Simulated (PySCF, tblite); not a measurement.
# MnOF₄ radical: changes of charge, part 2 of 3

tblite 0.8.0 and PySCF 2.14.0. Atoms count from 0. The steps go on from the part before.

## (10) Single point (MnOF4 radical): B3LYP-D3(BJ)/ma-def2-SVP

Geometry: BP86-D3(BJ)/ma-def2-SVP, that of another charge or spin state.

The job: settings as JSON, then the geometry in Å.

```
{"job": {"kind": "sp", "xc": "B3LYP", "basis": "ma-def2-SVP", "d3": "d3bj", "grid": 2}, "charge": 0, "multiplicity": 2}
Mn     0.002543     0.002603     0.097389
O      0.006443     0.017789     1.635936
F      1.741886    -0.000941    -0.421186
F     -0.000841     1.704483    -0.508921
F     -1.739616    -0.004039    -0.411847
F      0.002559    -1.710798    -0.474792
```

Standard output:

```text
coarse grid: 33832 points
cycle   1  E = -1617.4338401753  dE =  6.295e+00  |g| = 3.311e+00  |ddm| = 4.805e+00
cycle   2  E = -1589.7211349950  dE =  2.771e+01  |g| = 7.720e+00  |ddm| = 1.176e+02
cycle   3  E = -1610.0749209816  dE = -2.035e+01  |g| = 5.060e+00  |ddm| = 1.071e+02
cycle   4  E = -1609.8261288841  dE =  2.488e-01  |g| = 5.480e+00  |ddm| = 6.205e+00
cycle   5  E = -1619.9850038759  dE = -1.016e+01  |g| = 4.011e+00  |ddm| = 4.332e+00
cycle   6  E = -1619.3567080681  dE =  6.283e-01  |g| = 4.263e+00  |ddm| = 1.808e+00
cycle   7  E = -1620.0754791082  dE = -7.188e-01  |g| = 4.051e+00  |ddm| = 1.086e+00
cycle   8  E = -1619.5501599615  dE =  5.253e-01  |g| = 4.211e+00  |ddm| = 3.112e-01
cycle   9  E = -1617.9167610054  dE =  1.633e+00  |g| = 4.601e+00  |ddm| = 2.088e+00
cycle  10  E = -1614.2647745865  dE =  3.652e+00  |g| = 4.653e+00  |ddm| = 1.047e+01
cycle  11  E = -1624.1237738916  dE = -9.859e+00  |g| = 1.530e+00  |ddm| = 1.022e+01
cycle  12  E = -1624.7878176809  dE = -6.640e-01  |g| = 8.311e-01  |ddm| = 2.118e+00
cycle  13  E = -1625.0528071128  dE = -2.650e-01  |g| = 2.495e-01  |ddm| = 6.305e-01
cycle  14  E = -1625.0579561569  dE = -5.149e-03  |g| = 1.930e-01  |ddm| = 1.844e-01
cycle  15  E = -1625.0674235952  dE = -9.467e-03  |g| = 1.212e-01  |ddm| = 1.886e-01
cycle  16  E = -1625.0724196403  dE = -4.996e-03  |g| = 4.184e-02  |ddm| = 1.082e-01
cycle  17  E = -1625.0731577386  dE = -7.381e-04  |g| = 2.397e-02  |ddm| = 5.130e-02
cycle  18  E = -1625.0733844375  dE = -2.267e-04  |g| = 1.680e-02  |ddm| = 2.816e-02
cycle  19  E = -1625.0735460953  dE = -1.617e-04  |g| = 7.732e-03  |ddm| = 1.735e-02
cycle  20  E = -1625.0738235361  dE = -2.774e-04  |g| = 5.234e-03  |ddm| = 4.056e-02
cycle  21  E = -1625.0740711335  dE = -2.476e-04  |g| = 7.435e-03  |ddm| = 5.407e-02
cycle  22  E = -1625.0742302006  dE = -1.591e-04  |g| = 4.957e-03  |ddm| = 6.324e-02
cycle  23  E = -1625.0742491341  dE = -1.893e-05  |g| = 3.172e-03  |ddm| = 1.071e-02
cycle  24  E = -1625.0742525381  dE = -3.404e-06  |g| = 3.054e-03  |ddm| = 7.038e-03
final grid: 70880 points
cycle  25  E = -1625.0746602986  dE =  5.584e-05  |g| = 1.407e-02  |ddm| = 1.401e-02
cycle  26  E = -1625.0720646676  dE =  2.596e-03  |g| = 9.497e-02  |ddm| = 8.219e-02
cycle  27  E = -1625.0746646254  dE = -2.600e-03  |g| = 1.313e-02  |ddm| = 7.410e-02
cycle  28  E = -1625.0747268401  dE = -6.221e-05  |g| = 1.505e-03  |ddm| = 1.034e-02
cycle  29  E = -1625.0747277773  dE = -9.373e-07  |g| = 9.806e-04  |ddm| = 1.145e-03
cycle  30  E = -1625.0747293966  dE = -1.619e-06  |g| = 1.132e-03  |ddm| = 3.342e-03
cycle  31  E = -1625.0747313547  dE = -1.958e-06  |g| = 5.228e-04  |ddm| = 3.512e-03
cycle  32  E = -1625.0747326351  dE = -1.280e-06  |g| = 3.049e-04  |ddm| = 5.074e-03
cycle  33  E = -1625.0747327968  dE = -1.618e-07  |g| = 1.666e-04  |ddm| = 1.442e-03
cycle  34  E = -1625.0747328249  dE = -2.810e-08  |g| = 1.024e-04  |ddm| = 3.029e-04
cycle  35  E = -1625.0747328608  dE = -3.581e-08  |g| = 7.010e-05  |ddm| = 5.474e-04
cycle  36  E = -1625.0747328970  dE = -3.629e-08  |g| = 4.076e-05  |ddm| = 9.366e-04
cycle  37  E = -1625.0747328970  dE =  9.550e-12  |g| = 5.050e-05  |ddm| = 1.100e-04
converged SCF energy = -1625.0747328970
```

Run time: 3.7 min. Hardware: 1 thread of Arm Neoverse N1, shared host.

## (11) Single point (MnOF4−): B3LYP-D3(BJ)/ma-def2-SVP

Geometry: BP86-D3(BJ)/ma-def2-SVP.

The job: settings as JSON, then the geometry in Å.

```
{"job": {"kind": "sp", "xc": "B3LYP", "basis": "ma-def2-SVP", "d3": "d3bj", "grid": 2}, "charge": -1, "multiplicity": 1}
Mn     0.002543     0.002603     0.097389
O      0.006443     0.017789     1.635936
F      1.741886    -0.000941    -0.421186
F     -0.000841     1.704483    -0.508921
F     -1.739616    -0.004039    -0.411847
F      0.002559    -1.710798    -0.474792
```

Standard output:

```text
coarse grid: 33832 points
cycle   1  E = -1617.4744616970  dE =  6.254e+00  |g| = 4.683e+00  |ddm| = 7.135e+00
cycle   2  E = -1590.1980870634  dE =  2.728e+01  |g| = 1.085e+01  |ddm| = 1.665e+02
cycle   3  E = -1610.7090959009  dE = -2.051e+01  |g| = 7.196e+00  |ddm| = 1.516e+02
cycle   4  E = -1611.4251346569  dE = -7.160e-01  |g| = 7.511e+00  |ddm| = 8.973e+00
cycle   5  E = -1619.4163805435  dE = -7.991e+00  |g| = 5.869e+00  |ddm| = 5.965e+00
cycle   6  E = -1618.8168275028  dE =  5.996e-01  |g| = 6.007e+00  |ddm| = 3.496e+00
cycle   7  E = -1620.8985658488  dE = -2.082e+00  |g| = 5.436e+00  |ddm| = 3.118e+00
cycle   8  E = -1621.0439280271  dE = -1.454e-01  |g| = 5.372e+00  |ddm| = 1.434e+00
cycle   9  E = -1620.3188001961  dE =  7.251e-01  |g| = 5.724e+00  |ddm| = 5.298e-01
cycle  10  E = -1614.0199533667  dE =  6.299e+00  |g| = 6.675e+00  |ddm| = 2.011e+01
cycle  11  E = -1625.0981968063  dE = -1.108e+01  |g| = 1.003e+00  |ddm| = 2.053e+01
cycle  12  E = -1625.1473090800  dE = -4.911e-02  |g| = 8.814e-01  |ddm| = 1.033e+00
cycle  13  E = -1625.2710699485  dE = -1.238e-01  |g| = 2.459e-01  |ddm| = 7.418e-01
cycle  14  E = -1625.2800844673  dE = -9.015e-03  |g| = 1.010e-01  |ddm| = 2.354e-01
cycle  15  E = -1625.2819134903  dE = -1.829e-03  |g| = 1.123e-02  |ddm| = 8.555e-02
cycle  16  E = -1625.2819111459  dE =  2.344e-06  |g| = 1.199e-02  |ddm| = 1.756e-02
cycle  17  E = -1625.2819382123  dE = -2.707e-05  |g| = 1.371e-03  |ddm| = 1.021e-02
cycle  18  E = -1625.2819390968  dE = -8.846e-07  |g| = 1.181e-03  |ddm| = 3.141e-03
final grid: 70880 points
cycle  19  E = -1625.2824310565  dE =  3.233e-07  |g| = 2.645e-03  |ddm| = 4.193e-03
cycle  20  E = -1625.2824253931  dE =  5.663e-06  |g| = 6.302e-03  |ddm| = 6.694e-03
cycle  21  E = -1625.2824323083  dE = -6.915e-06  |g| = 1.161e-03  |ddm| = 5.467e-03
cycle  22  E = -1625.2824325428  dE = -2.345e-07  |g| = 4.213e-04  |ddm| = 1.381e-03
cycle  23  E = -1625.2824325789  dE = -3.607e-08  |g| = 3.135e-04  |ddm| = 4.823e-04
cycle  24  E = -1625.2824326955  dE = -1.167e-07  |g| = 8.792e-05  |ddm| = 2.017e-03
cycle  25  E = -1625.2824327038  dE = -8.300e-09  |g| = 4.558e-05  |ddm| = 5.721e-04
converged SCF energy = -1625.2824327038
```

Run time: 12 s. Hardware: 1 thread of Arm Neoverse N1, shared host.

## (12) Single point (MnOF₄ radical): B3LYP-D3(BJ)/ma-def2-SVP in tetrahydrofuran

Geometry: BP86-D3(BJ)/ma-def2-SVP.

The job: settings as JSON, then the geometry in Å.

```
{"job": {"kind": "sp", "xc": "B3LYP", "basis": "ma-def2-SVP", "d3": "d3bj", "grid": 2, "solvent": "tetrahydrofuran"}, "charge": 0, "multiplicity": 2}
Mn     0.001172     0.000716     0.064262
O      0.004389     0.000626     1.598476
F      1.679559     0.011865    -0.426344
F     -0.011015     1.677282    -0.430563
F     -1.679336    -0.010358    -0.419023
F      0.011226    -1.675792    -0.430829
```

Standard output:

```text
final grid: 70880 points
cycle   1  E = -1625.0909531032  dE =  1.914e-08  |g| = 2.520e-04  |ddm| = 2.774e-04
cycle   2  E = -1625.0909528843  dE =  2.189e-07  |g| = 8.225e-04  |ddm| = 9.430e-04
cycle   3  E = -1625.0909531040  dE = -2.198e-07  |g| = 2.786e-04  |ddm| = 9.071e-04
cycle   4  E = -1625.0909531264  dE = -2.242e-08  |g| = 4.462e-05  |ddm| = 2.577e-04
cycle   5  E = -1625.0909531272  dE = -7.881e-10  |g| = 7.435e-06  |ddm| = 3.232e-05
converged SCF energy = -1625.0909531272
```

Run time: 68 s. Hardware: 1 thread of Arm Neoverse N1, shared host.

## (13) Single point (MnOF4−): B3LYP-D3(BJ)/ma-def2-SVP in tetrahydrofuran

Geometry: BP86-D3(BJ)/ma-def2-SVP.

The job: settings as JSON, then the geometry in Å.

```
{"job": {"kind": "sp", "xc": "B3LYP", "basis": "ma-def2-SVP", "d3": "d3bj", "grid": 2, "solvent": "tetrahydrofuran"}, "charge": -1, "multiplicity": 1}
Mn     0.002543     0.002603     0.097389
O      0.006443     0.017789     1.635936
F      1.741886    -0.000941    -0.421186
F     -0.000841     1.704483    -0.508921
F     -1.739616    -0.004039    -0.411847
F      0.002559    -1.710798    -0.474792
```

Standard output:

```text
final grid: 70880 points
cycle   1  E = -1625.3574009599  dE =  3.017e-03  |g| = 1.446e-01  |ddm| = 1.965e-01
cycle   2  E = -1625.2738175148  dE =  8.358e-02  |g| = 7.099e-01  |ddm| = 5.503e-01
cycle   3  E = -1625.3581949198  dE = -8.438e-02  |g| = 1.295e-01  |ddm| = 5.632e-01
cycle   4  E = -1625.3610325895  dE = -2.838e-03  |g| = 1.552e-02  |ddm| = 1.241e-01
cycle   5  E = -1625.3610665875  dE = -3.400e-05  |g| = 3.756e-03  |ddm| = 8.411e-03
cycle   6  E = -1625.3610686372  dE = -2.050e-06  |g| = 1.106e-03  |ddm| = 2.820e-03
cycle   7  E = -1625.3610688366  dE = -1.993e-07  |g| = 3.628e-04  |ddm| = 6.439e-04
cycle   8  E = -1625.3610688615  dE = -2.492e-08  |g| = 5.985e-05  |ddm| = 2.653e-04
cycle   9  E = -1625.3610688621  dE = -6.303e-10  |g| = 2.405e-05  |ddm| = 6.776e-05
converged SCF energy = -1625.3610688621
```

Run time: 6.7 s. Hardware: 1 thread of Arm Neoverse N1, shared host.

## (14) Single point (MnOF4− (triplet)): B3LYP-D3(BJ)/ma-def2-SVP

Geometry: BP86-D3(BJ)/ma-def2-SVP, that of another charge or spin state.

The job: settings as JSON, then the geometry in Å.

```
{"job": {"kind": "sp", "xc": "B3LYP", "basis": "ma-def2-SVP", "d3": "d3bj", "grid": 2}, "charge": -1, "multiplicity": 3}
Mn     0.001172     0.000716     0.064262
O      0.004389     0.000626     1.598476
F      1.679559     0.011865    -0.426344
F     -0.011015     1.677282    -0.430563
F     -1.679336    -0.010358    -0.419023
F      0.011226    -1.675792    -0.430829
```

Standard output:

```text
final grid: 70880 points
cycle   1  E = -1625.2918395500  dE =  4.528e-06  |g| = 4.061e-03  |ddm| = 4.832e-03
cycle   2  E = -1625.2916732109  dE =  1.663e-04  |g| = 2.321e-02  |ddm| = 2.654e-02
cycle   3  E = -1625.2918450786  dE = -1.719e-04  |g| = 7.984e-04  |ddm| = 2.196e-02
cycle   4  E = -1625.2918454001  dE = -3.215e-07  |g| = 2.272e-04  |ddm| = 7.638e-04
cycle   5  E = -1625.2918455603  dE = -1.602e-07  |g| = 2.104e-04  |ddm| = 6.753e-04
cycle   6  E = -1625.2918461945  dE = -6.342e-07  |g| = 2.184e-04  |ddm| = 2.779e-03
cycle   7  E = -1625.2918471576  dE = -9.631e-07  |g| = 2.004e-04  |ddm| = 4.389e-03
cycle   8  E = -1625.2918481623  dE = -1.005e-06  |g| = 1.876e-04  |ddm| = 4.821e-03
cycle   9  E = -1625.2918495232  dE = -1.361e-06  |g| = 1.958e-04  |ddm| = 6.938e-03
cycle  10  E = -1625.2918518214  dE = -2.298e-06  |g| = 1.631e-04  |ddm| = 1.298e-02
cycle  11  E = -1625.2918558446  dE = -4.023e-06  |g| = 1.928e-04  |ddm| = 3.072e-02
cycle  12  E = -1625.2918561075  dE = -2.629e-07  |g| = 1.336e-04  |ddm| = 2.638e-03
cycle  13  E = -1625.2918560560  dE =  5.152e-08  |g| = 1.313e-04  |ddm| = 6.483e-04
cycle  14  E = -1625.2918575351  dE = -1.479e-06  |g| = 1.896e-04  |ddm| = 2.108e-02
cycle  15  E = -1625.2918577753  dE = -2.401e-07  |g| = 1.131e-04  |ddm| = 5.450e-03
cycle  16  E = -1625.2918580151  dE = -2.399e-07  |g| = 5.134e-05  |ddm| = 1.053e-02
cycle  17  E = -1625.2918580260  dE = -1.083e-08  |g| = 2.212e-05  |ddm| = 8.387e-04
cycle  18  E = -1625.2918580287  dE = -2.733e-09  |g| = 2.080e-05  |ddm| = 2.680e-04
converged SCF energy = -1625.2918580287
```

It took 4.7 min on 1 thread of Arm Neoverse N1, shared host.

## (15) Relaxing the molecule with GFN2-xTB

This step treats MnOF₄− (triplet).

The job: settings as JSON, then the geometry in Å.

```
{"job": {"kind": "relax", "xc": "GFN2-xTB", "basis": "xTB"}, "charge": -1, "multiplicity": 3}
Mn     0.017400    -0.005400     0.059000
O     -0.006300     0.009300     1.575500
F      1.697000     0.004300    -0.423200
F     -0.013500     1.691900    -0.451200
F     -1.682600    -0.014200    -0.407700
F      0.000200    -1.677500    -0.439600
```

Standard output:

```text
step      E/eV     max force
  0    -715.70688    4.302
  1    -715.85267    0.932
  2    -715.86727    0.447
  3    -715.87997    0.487
  4    -715.89862    0.966
  5    -715.91127    1.312
  6    -715.93185    0.676
  7    -715.94852    0.354
  8    -715.96170    0.579
  9    -715.97927    0.941
 10    -716.01440    1.234
 11    -716.06275    1.113
 12    -716.09419    0.660
 13    -716.10593    0.391
 14    -716.11085    0.165
 15    -716.11151    0.111
 16    -716.11265    0.098
 17    -716.11304    0.097
 18    -716.11330    0.040
 19    -716.11333    0.012
 20    -716.11333    0.012
 21    -716.11335    0.016
 22    -716.11336    0.021
 23    -716.11338    0.014
 24    -716.11338    0.005
```

Relaxation path:

```
step  energy from step 0 (eV)  largest force (eV/Å)
   0                   0.0000                4.3016
   1                  -0.1458                0.9323
   2                  -0.1604                0.4475
   3                  -0.1731                0.4871
   4                  -0.1917                0.9659
   5                  -0.2044                1.3118
   6                  -0.2250                0.6763
   7                  -0.2416                0.3543
   8                  -0.2548                0.5793
   9                  -0.2724                0.9405
  10                  -0.3075                1.2343
  11                  -0.3559                1.1129
  12                  -0.3873                0.6601
  13                  -0.3990                0.3908
  14                  -0.4040                0.1646
  15                  -0.4046                0.1109
  16                  -0.4058                0.0984
  17                  -0.4062                0.0973
  18                  -0.4064                0.0402
  19                  -0.4065                0.0116
  20                  -0.4065                0.0124
  21                  -0.4065                0.0163
  22                  -0.4065                0.0212
  23                  -0.4065                0.0142
  24                  -0.4065                0.0050
```

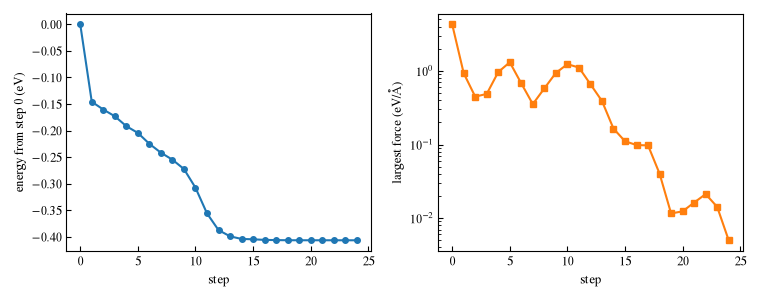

Energy and largest force along the relaxation.

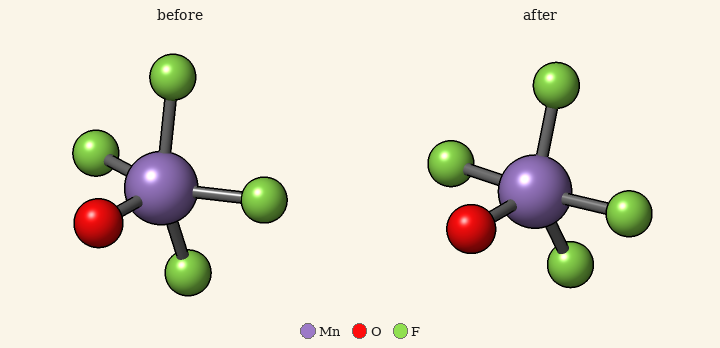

The geometry before (left) and after (right).

Close pairs (by a distance rule), those that changed most:

| bond | before (Å) | after (Å) | change (Å) |
| --- | --- | --- | --- |
| Mn0–F3 | 1.773 | 1.694 | -0.078 |
| Mn0–O1 | 1.517 | 1.576 | +0.060 |
| Mn0–F5 | 1.745 | 1.695 | -0.050 |
| Mn0–F2 | 1.747 | 1.796 | +0.048 |
| Mn0–F4 | 1.763 | 1.796 | +0.033 |

The end geometry stands in the next job.

## (16) Vibrational analysis with GFN2-xTB

The job: settings as JSON, then the geometry in Å.

```
{"job": {"kind": "ir", "xc": "GFN2-xTB", "basis": "xTB"}, "charge": -1, "multiplicity": 3}
Mn     0.002155     0.001449    -0.003446
O      0.005133     0.006088     1.572919
F      1.793756     0.009469    -0.128363
F     -0.006686     1.542344    -0.708182
F     -1.789507    -0.007058    -0.121366
F      0.007389    -1.543972    -0.698732
```

Standard output:

```text
mode    cm-1     km/mol
  1     144.2      0.33
  2     204.3      2.02
  3     207.3     41.04
  4     264.1      0.00
  5     279.7     33.37
  6     286.6     30.35
  7     307.8     35.35
  8     421.8      1.06
  9     472.3    376.53
 10     515.0     41.15
 11     591.5    266.52
 12     889.4    121.63
ZPE 27.420  H(298)-E 49.113  G(298)-E -56.335 kJ/mol  S 353.67 J/(mol K)
```

Which atoms move in the most intense modes:

```csv
cm⁻¹,km/mol,atoms
207,41.0,"O1 54 %, F2 15 %, F4 15 %"
280,33.4,"Mn0 29 %, F4 18 %, F2 18 %, F3 12 %"
287,30.4,"O1 33 %, Mn0 18 %, F5 15 %, F3 15 %"
308,35.4,"F3 26 %, F5 26 %, Mn0 17 %, O1 11 %"
472,376.5,"Mn0 42 %, F4 28 %, F2 28 %"
515,41.1,"F5 38 %, F3 37 %"
592,266.5,"Mn0 43 %, F3 28 %, F5 28 %"
889,121.6,"O1 73 %, Mn0 27 %"
```

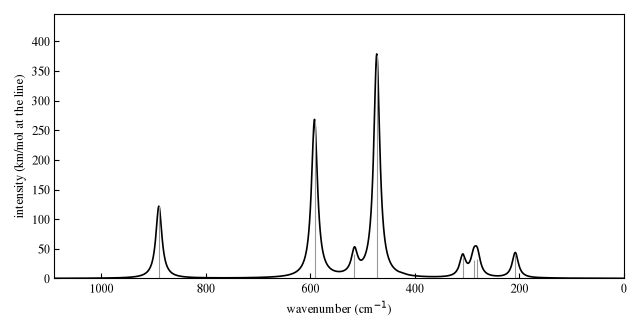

The infrared spectrum from these modes, unscaled. Lines are broadened to a width of 14 cm⁻¹ (Lorentzian).

## (17) Optimising the geometry at BP86-D3(BJ)/ma-def2-SVP

This step treats MnOF4− (triplet).

Settings changed since step 16:

```diff
@@ -1,2 +1,2 @@
-{"job": {"kind": "ir", "xc": "GFN2-xTB", "basis": "xTB"}, "charge": -1, "multiplicity": 3}
+{"job": {"xc": "BP86", "basis": "ma-def2-SVP", "d3": "d3bj", "grid": 1, "kind": "geom"}, "charge": -1, "multiplicity": 3}
 Mn     0.002155     0.001449    -0.003446
```

Standard output:

```text
step   0  E = -1625.50427146  max force = 0.036714
step   1  E = -1625.50977978  max force = 0.014471
step   2  E = -1625.51165488  max force = 0.003236
step   3  E = -1625.51173177  max force = 0.000831
step   4  E = -1625.51173567  max force = 0.000202
optimisation converged
```

It took 3.8 min on 1 thread of Arm Neoverse N1, shared host.

Step by step:

```
step  energy from step 0 (eV)  largest force component (eV/Å)
   0                   0.0000                          1.8879
   1                  -0.1499                          0.7441
   2                  -0.2009                          0.1664
   3                  -0.2030                          0.0427
   4                  -0.2031                          0.0104
```

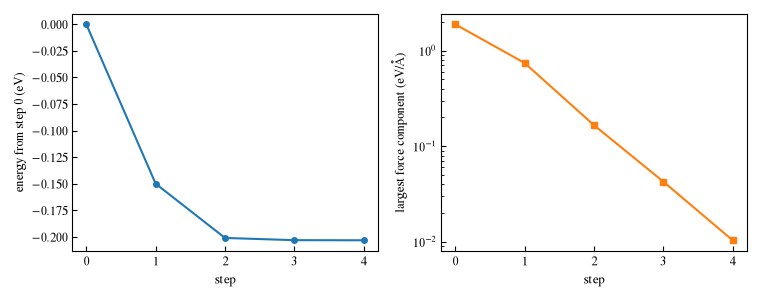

Energy and force, step by step.

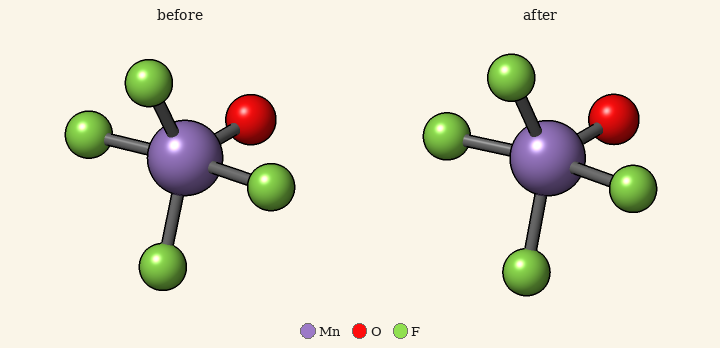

The geometry before (left) and after (right).

Close pairs (by a distance rule), those that changed most:

```csv
bond,before (Å),after (Å),change (Å)
Mn0–F3,1.694,1.772,+0.078
Mn0–F5,1.695,1.772,+0.077
Mn0–F4,1.796,1.835,+0.039
Mn0–F2,1.796,1.835,+0.039
Mn0–O1,1.576,1.592,+0.016
```

The end geometry stands in the next job.

```csv
at the end point,value
point group (found at 0.08 Å tolerance),C2v
"rotational constants (GHz, main isotopes)","3.144, 2.713, 2.218"
⟨S²⟩,2.027
```

## (18) Single point (MnOF₄ radical): B3LYP-D3(BJ)/ma-def2-SVP

Geometry: BP86-D3(BJ)/ma-def2-SVP, that of another charge or spin state.

The job: settings as JSON, then the geometry in Å.

```
{"job": {"kind": "sp", "xc": "B3LYP", "basis": "ma-def2-SVP", "d3": "d3bj", "grid": 2}, "charge": 0, "multiplicity": 2}
Mn    -0.000000     0.001003     0.012712
O      0.008101     0.005687     1.604754
F      1.824912     0.003651    -0.180799
F     -0.006588     1.630406    -0.684059
F     -1.826720    -0.002618    -0.161570
F     -0.000432    -1.632534    -0.674270
```

Standard output:

```text
coarse grid: 33832 points
cycle   1  E = -1617.3330422897  dE =  6.350e+00  |g| = 3.311e+00  |ddm| = 4.770e+00
cycle   2  E = -1589.0547252158  dE =  2.828e+01  |g| = 7.711e+00  |ddm| = 1.219e+02
cycle   3  E = -1609.6231429140  dE = -2.057e+01  |g| = 5.171e+00  |ddm| = 1.087e+02
cycle   4  E = -1607.2909288828  dE =  2.332e+00  |g| = 5.451e+00  |ddm| = 1.042e+01
cycle   5  E = -1620.0653479518  dE = -1.277e+01  |g| = 3.691e+00  |ddm| = 3.913e+00
cycle   6  E = -1612.5700196062  dE =  7.495e+00  |g| = 5.534e+00  |ddm| = 2.710e+00
cycle   7  E = -1622.9574825939  dE = -1.039e+01  |g| = 2.665e+00  |ddm| = 2.258e+00
cycle   8  E = -1619.0774732877  dE =  3.880e+00  |g| = 4.324e+00  |ddm| = 1.596e+00
cycle   9  E = -1619.6252859258  dE = -5.478e-01  |g| = 4.151e+00  |ddm| = 3.665e-01
cycle  10  E = -1616.6480101919  dE =  2.977e+00  |g| = 3.651e+00  |ddm| = 7.032e+00
cycle  11  E = -1618.9334130484  dE = -2.285e+00  |g| = 4.260e+00  |ddm| = 7.497e+00
...
cycle  41  E = -1625.0730885851  dE = -8.954e-08  |g| = 1.774e-03  |ddm| = 4.778e-03
cycle  42  E = -1625.0730948280  dE = -6.243e-06  |g| = 9.827e-04  |ddm| = 9.242e-03
cycle  43  E = -1625.0730958708  dE = -1.043e-06  |g| = 1.079e-03  |ddm| = 6.231e-03
cycle  44  E = -1625.0730971070  dE = -1.236e-06  |g| = 4.839e-04  |ddm| = 3.059e-03
cycle  45  E = -1625.0730971304  dE = -2.336e-08  |g| = 5.857e-04  |ddm| = 1.263e-03
cycle  46  E = -1625.0730972737  dE = -1.434e-07  |g| = 5.826e-04  |ddm| = 1.643e-03
cycle  47  E = -1625.0730974369  dE = -1.632e-07  |g| = 1.625e-04  |ddm| = 9.889e-04
cycle  48  E = -1625.0730974523  dE = -1.544e-08  |g| = 1.346e-04  |ddm| = 4.701e-04
cycle  49  E = -1625.0730974643  dE = -1.194e-08  |g| = 4.054e-05  |ddm| = 3.842e-04
cycle  50  E = -1625.0730974662  dE = -1.882e-09  |g| = 3.240e-05  |ddm| = 1.316e-04
converged SCF energy = -1625.0730974662
```

Wall time 4 min (1 thread of Arm Neoverse N1, shared host).

(Continued in part 3 of 3.)
